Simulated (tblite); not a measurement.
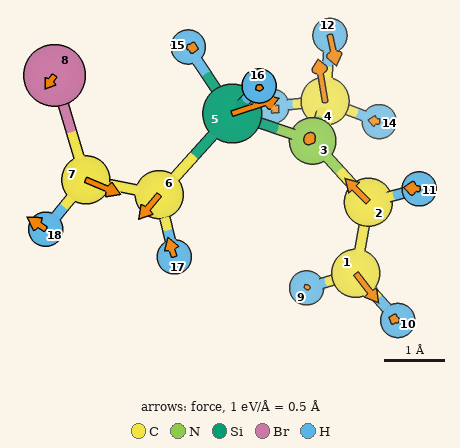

Starting geometry of C$_{5}$H$_{10}$BrNSi with the computed forces as orange arrows. A ball-and-stick model, seen at a tilt.

These are results of GFN2-xTB geometry optimisation, gas phase (tblite 0.8.0), not measurements. 

Is this structure relaxed? If not, where do the atoms go?

Answer. It isn't relaxed: the largest force vector, on a C atom, is 1.95 eV/Å. The final displacements have little in common with the starting forces (cosine between the two patterns 0.17). After 162 geometry steps the energy has fallen by 19.9 kcal/mol. The largest move after the best rigid fit is that of an H atom, 2.36 Å. By element the largest moves are H 2.36 Å, Br 0.86 Å, C 0.82 Å, N 0.43 Å, Si 0.29 Å. Some distances before and after: Br–Si 3.245 → 3.344 Å, C–H 1.141 → 1.086 Å, C–N 1.431 → 1.381 Å, N–Si 1.772 → 1.730 Å. Bond angles that change, for instance: Br–C–H 121.5° → 112.0°, C–C–N 118.0° → 127.4°, C–C–H 117.7° → 125.8°. Among other motions, groups turn about C–N by about 90°, C–N by about 70°, N–Si by about 25°.

Run time: the GFN2-xTB geometry optimisation behind this (18 atoms in its input) took 2.5 s of wall time on one thread of Arm Neoverse N1, with a peak memory of 0.18 GiB. The host was shared with other jobs, which can slow a run.
